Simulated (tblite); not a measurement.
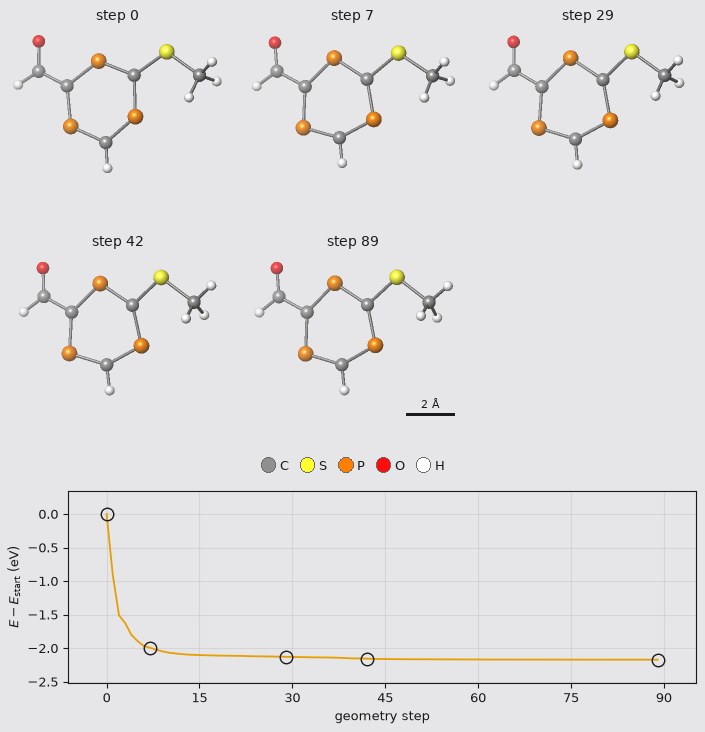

Frames of a relaxation of C$_{5}$H$_{5}$OP$_{3}$S, marked on the history of the run. Style: ball-and-stick. Shown from a free direction.

Theory: GFN2-xTB geometry optimisation, gas phase in tblite 0.8.0. 

### Describe the path.

The energy falls by 2.170 eV in 89 geometry steps. An H atom moves most after the best rigid fit: 0.75 Å. Largest moves by element: H 0.75 Å, C 0.25 Å, P 0.24 Å, S 0.20 Å, O 0.18 Å. Among the contacts that change: C–O 1.266 → 1.210 Å, C–H 1.074 → 1.107 Å, C–H 1.114 → 1.087 Å, C–P 1.751 → 1.725 Å. Bond angles that change, for instance: C–P–C 125.5° → 105.2°, P–C–P 114.3° → 134.0°, P–C–P 117.6° → 136.3°. Groups turn about C–S by about 35°. From step 0 to 7: an H atom moves most (0.22 Å), energy −1.993 eV. From step 7 to 29: an H atom moves most (0.27 Å), energy −0.136 eV. From step 29 to 42: an H atom moves most (0.33 Å), energy −0.028 eV. From step 42 to 89: P and H atoms move most (0.15 Å), energy −0.014 eV.

| step | E − E(0), eV |
| --- | --- |
| 0 | 0.0000 |
| 1 | -0.9089 |
| 2 | -1.5095 |
| 3 | -1.6244 |
| 4 | -1.8005 |
| 5 | -1.8931 |
| 6 | -1.9657 |
| 7 | -1.9925 |
| 8 | -2.0212 |
| 9 | -2.0465 |
| 10 | -2.0650 |
| 14 | -2.0985 |
| 18 | -2.1094 |
| 22 | -2.1155 |
| 27 | -2.1240 |
| 31 | -2.1316 |
| 35 | -2.1371 |
| 39 | -2.1484 |
| 43 | -2.1579 |
| 47 | -2.1628 |
| 52 | -2.1650 |
| 56 | -2.1665 |
| 60 | -2.1680 |
| 64 | -2.1688 |
| 68 | -2.1691 |
| 72 | -2.1695 |
| 77 | -2.1701 |
| 81 | -2.1702 |
| 85 | -2.1703 |
| 89 | -2.1704 |

The GFN2-xTB geometry optimisation behind this (15 atoms in its input) needed 0.9 s on one thread of Intel Xeon 6975P-C, with a peak memory of 0.18 GiB. The host was shared, so the time is rough.
